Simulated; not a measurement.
# Ti3C2: from a guess to a relaxed structure

Aim: relax a trial structure of Ti3C2 and see where it ends.

Program: an electronic-structure code. Level of theory: DFT PBE, scalar-relativistic, plane waves, PAW. These are calculated values, not measurements.

## 1. Starting point

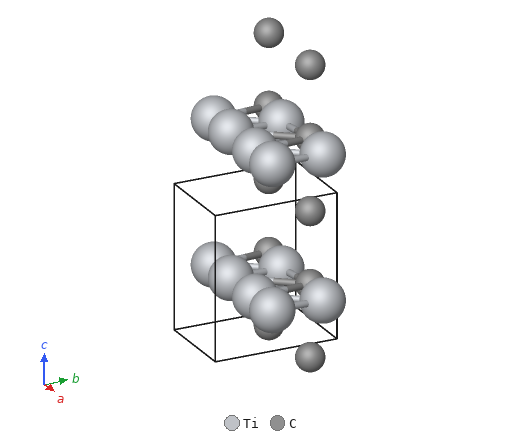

The starting structure, seen slightly off an axis (titanium light grey, carbon grey). 2×1×2 cells are drawn. Atoms on the faces are drawn again on the opposite ones.

Coordinates:

```
CELL_PARAMETERS angstrom
4.64304 0.00000 0.00000
-2.32152 4.02099 0.00000
0.00000 0.00000 4.08413
ATOMIC_POSITIONS crystal
Ti 0.80489 0.19511 0.50000
Ti 0.80489 0.60979 0.50000
Ti 0.39021 0.19511 0.50000
C 0.33333 0.66667 0.00000
C 0.33333 0.66667 0.50000
```

Recipe of the guess: random cell by space group and Wyckoff sites (P-6m2, No. 187). Its size is a rough estimate.

## 2. Probe: one point on a coarse mesh

input.yaml

```yaml
crystal:
  lattice:
    - [4.64303659, 0.0, 0.0]
    - [-2.3215183, 4.02098764, 0.0]
    - [0.0, 0.0, 4.08413448]
  atoms:
    - { symbol: Ti, position: [0.80489496, 0.19510504, 0.5] }
    - { symbol: Ti, position: [0.80489496, 0.60978992, 0.5] }
    - { symbol: Ti, position: [0.39021008, 0.19510504, 0.5] }
    - { symbol: C, position: [0.33333333, 0.66666667, 0.0] }
    - { symbol: C, position: [0.33333333, 0.66666667, 0.5] }
basis:
  ecutwfc: 420
kpoints:
  mp_grid: { grid: [6, 6, 4] }
hamiltonian:
  xc: pbe
scf:
  occupations: { method: gaussian, width: 0.1 }
  lower_state_search: "off"
output:
  forces: true
  stress: true
  eigenvalues: true
```

The run is started by

```console
dft run input.yaml --threads 1 --pin off --max-ram 2560MiB --backend cpu --events-out ev --progress --plain --runs-dir out
```

Standard output, cut to the lines that bear on the results:

```text
[...]
SCF converged after 8 iterations
Free energy (F): -7989.256185 eV
[...]
E sigma→0 (E₀):  -7989.242588 eV
Entropy (-TS):   -0.027194 eV (-5.439 meV/atom)
Fermi energy:    10.199071 eV
[...]
--- Forces (eV/Å), atoms counted from 1 ---
  atom   1  Ti     9.37013586    -5.40985045     0.00000000
  atom   2  Ti    -0.00000001    10.81970091     0.00000000
  atom   3  Ti    -9.37013585    -5.40985046     0.00000000
  atom   4  C      0.00000000    -0.00000000     0.00000000
  atom   5  C      0.00000000    -0.00000000     0.00000000
[...]
--- Stress (GPa, compression-positive) ---
       29.028441      -0.000000       0.000000
        0.000000      29.028441       0.000000
        0.000000       0.000000     -24.225830
  P = ⅓ Tr σ = 11.2770 GPa (112.770 kbar)
--- Band table (eV; the first three rows and the last of 21) ---
  k-point 0: bands = ["-47.2731", "-45.4357", "-45.4357", "-25.5151", "-23.7712", "-23.7712", "-22.9803", "-21.8947", "-21.8947", "-20.8005", "-20.2746", "-20.2746", "-2.1797", "3.8094", "5.6272", "6.8448", "7.0967", "7.0967", "7.7040", "8.7372", "9.3478", "9.3478", "9.8897", "9.8897", [...]
[...]
```

Wall time 3.9 s (1 thread of Intel Xeon Platinum 8259CL at 2.50GHz (Skylake/Cascade Lake), shared host); peak memory 0.38 GiB.

The probe gives pressure 11.3 GPa, largest force 10.82 eV/Å, gap on this mesh none (metal). A guess like this is first relaxed loosely on the coarse mesh.

(Part 1 of 4 ends here.)
